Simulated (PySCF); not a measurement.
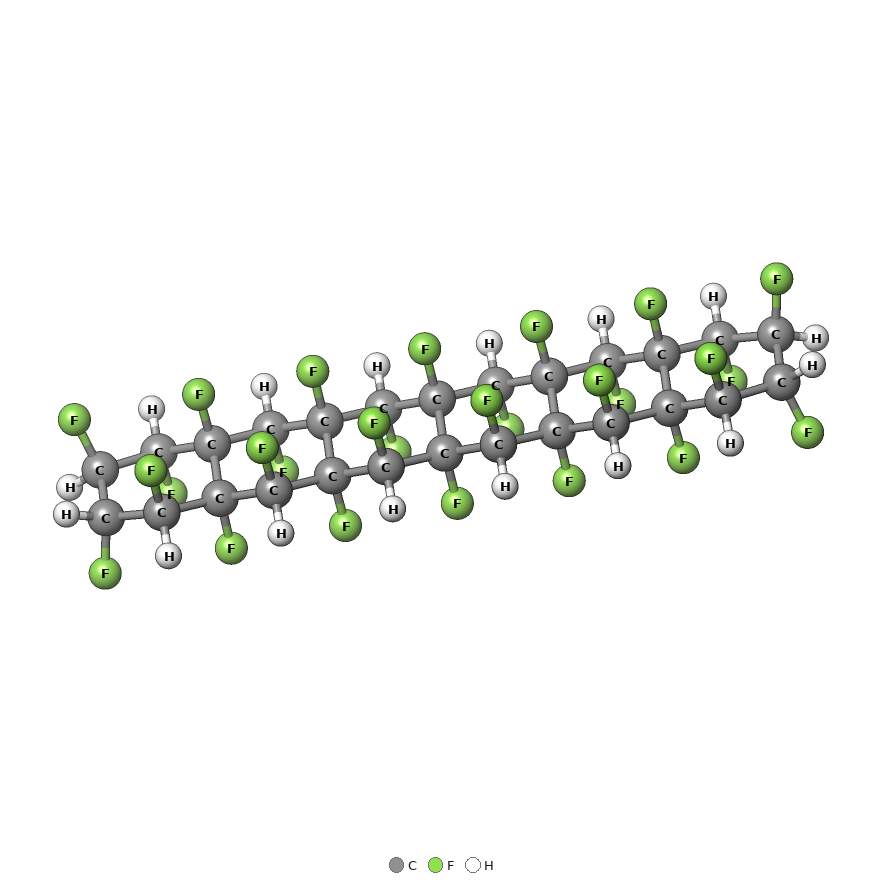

The computed structure is the end point of a GFN2-xTB optimisation. No frequency run is at hand to confirm it as a minimum. Method: CAM-B3LYP/6-31G*, gas phase (PySCF 2.14.0). Excitations: vertical, Tamm–Dancoff approximation.

What does the calculation give?

The species is C₂₆H₁₆F₂₆.
- dipole moment: 0.00 D
- HOMO energy (Kohn–Sham orbital): −9.39 eV
- LUMO energy (Kohn–Sham orbital): 0.88 eV
- HOMO–LUMO gap: 10.28 eV
- mean static polarisability: 242.9 bohr³
- lowest vertical singlet excitation: 7.21 eV
- its oscillator strength: 0.269

Timing: the PySCF run behind this (68 atoms in its input) took 80 s on 8 threads of Intel Xeon 6975P-C, with a peak memory of 5.1 GiB. The host was shared with other jobs.
